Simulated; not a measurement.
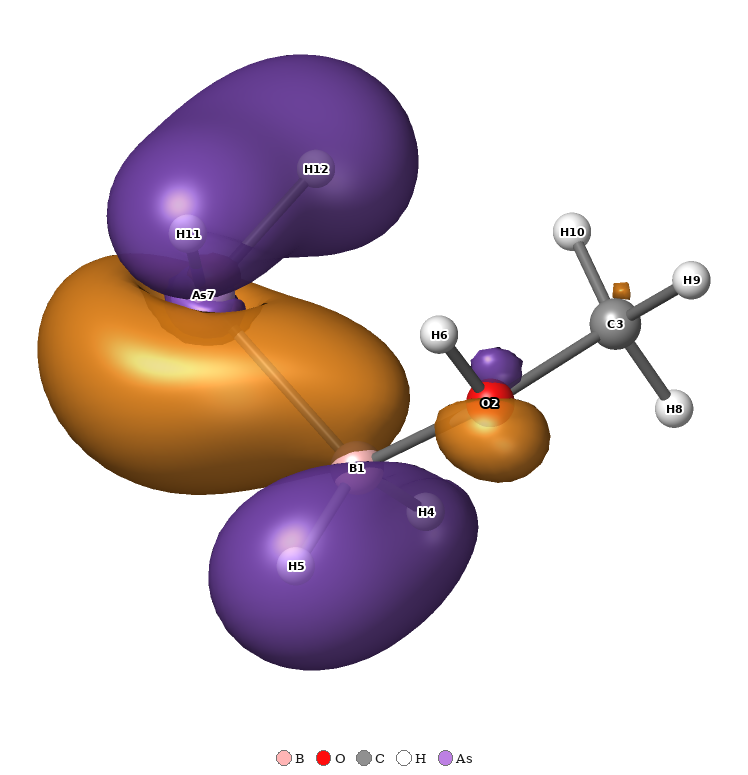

Figure 1: CH8AsBO. The HOMO−1 at ±0.1 Å⁻³ᐟ² (orange and purple are the two phases), seen across its widest extent.

The product side of a reaction path; geometry: PBE0-D4/def2-TZVP.

All numbers below come from RKS PBE0-D4/def2-TZVPP.

The calculation's input:

```
crystal:
  periodic: [false, false, false]
  atoms:
    - {symbol: B, position_ang: [-0.203500, 0.787005, 0.968161]}
    - {symbol: O, position_ang: [0.340271, -0.703660, 0.582632]}
    - {symbol: C, position_ang: [-0.465643, -1.455271, -0.340326]}
    - {symbol: H, position_ang: [-1.398077, 0.659506, 1.029682]}
    - {symbol: H, position_ang: [0.344030, 1.029839, 2.010959]}
    - {symbol: H, position_ang: [1.222325, -0.571126, 0.209867]}
    - {symbol: As, position_ang: [0.385295, 2.143492, -0.482879]}
    - {symbol: H, position_ang: [-1.407694, -1.643935, 0.166228]}
    - {symbol: H, position_ang: [0.042236, -2.393300, -0.561342]}
    - {symbol: H, position_ang: [-0.635760, -0.873810, -1.247393]}
    - {symbol: H, position_ang: [1.830519, 1.648952, -0.607802]}
    - {symbol: H, position_ang: [-0.053903, 1.372307, -1.727787]}
basis:
  gaussian: {orbitals: def2-TZVPP}
hamiltonian: {xc: pbe0, dispersion: d4}
output: {orbitals: {seedname: orbitals}}
```

Command:

```sh
dft run in.yaml --threads 8 --pin off --events-out ev --progress --plain --max-ram 19148MiB
```

> Where does this orbital lie, and at what energy?

It lies mainly on As7 (about 45 %), B1 (about 20 %), H12 (about 10 %), H5 (about 10 %) and H11 (about 5 %). Its energy is −7.98 eV.

Run time: the PBE0-D4/def2-TZVPP run behind this (12 atoms in its input) took 4.3 s of wall time on 8 threads of Intel Xeon at 2.5 GHz. The host was shared with other jobs. The program was a development build.
